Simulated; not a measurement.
Related calculations, starting from BAs (honeycomb monolayer).

The cell holds 2 atoms: 1 B and 1 As. Its edges and angles: a = 3.384 Å, b = 3.384 Å, c = 23.200 Å, α = 90.0°, β = 90.0°, γ = 120.0°. Vacuum lies along c.

```xyz
2
Lattice="3.3845 0.0000 0.0000 -1.6922 2.9311 0.0000 0.0000 0.0000 23.2000" Properties=species:S:1:pos:R:3
B     0.0000    1.9540   11.5974
As    1.6922    0.9770   11.6026
```

The structure was relaxed with PBE. The runs that relaxed it are not among those shown. PAW set soft_2, made with PBE.

G0W0 on PBE, 9×9×1 mesh, default PAW files, bands and screening cutoff raised together. Program: an electronic-structure code.

```csv
run,1000 / bands,G0W0 gap (eV)
"1116 bands, 165 eV",0.8961,1.332
"289 bands, 66 eV",3.46,1.307
"108 bands, 33 eV",9.259,1.289
```

Question: Fit the values against 1000 / bands by a straight line and predict the withheld run, 611 bands, 110 eV (1000 / bands = 1.637). How good is the prediction?

Least squares: the means are x = 4.539 and y = 1.309 eV; Σ(x − x̄)(y − ȳ) = -0.1761 and Σ(x − x̄)² = 36.72, so the slope is -0.004796.

G0W0: 1.331 −0.00480 x eV, with an r.m.s. residual of 0.005 eV. It predicts 1.323 eV; the run gave 1.327 eV, a miss of +0.004 eV, 9 % of the range of the series.

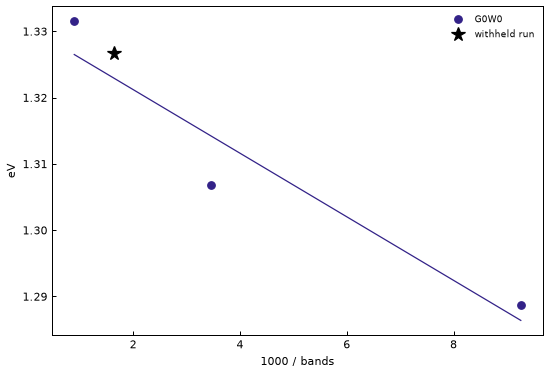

The fit and the withheld run.

The intercept estimates the gap at the basis limit on this mesh; the two highest rungs alone give 1.337 eV.

Limits: not at the basis limit; coarse mesh for a sheet; no spin-orbit coupling.

[Paths, hosts, dates, memory and timing lines, banners, echoed tables and standing remarks are left out of the program output.]

Wall times in the study that this comes from, which may hold more runs than are used here (G0W0, PBE, BAs, 2 atoms, k-mesh 9×9×1, cutoff 420 eV, contour deformation), all on 1 × NVIDIA H100 80GB HBM3 (shared by up to 6 runs) with 3 threads of AMD EPYC 7R13 (Zen 3), shared host:

| empty bands | screening cutoff | wall time |
| --- | --- | --- |
| 602 | 110 eV | 55 s |
| 280 | 66 eV | 49 s |
| 99 | 33 eV | 20 s |
| 1107 | 165 eV | 2.6 min |

[Logs are printed without paths, hosts, clocks, repeated set-up lines and the standing remarks that a program may print on its own settings, such as how far it seeks lower states.]

[Runs of the session that timed out or met a known fault of the program may be left out.]

[Cells called generated may have been cut or substituted from an entry of the Crystallography Open Database or the Materials Project.]

[Hosts, paths, dates, database ids (printed as entryN), source tags and the programs' standing remarks are cut or masked in the printed files.]
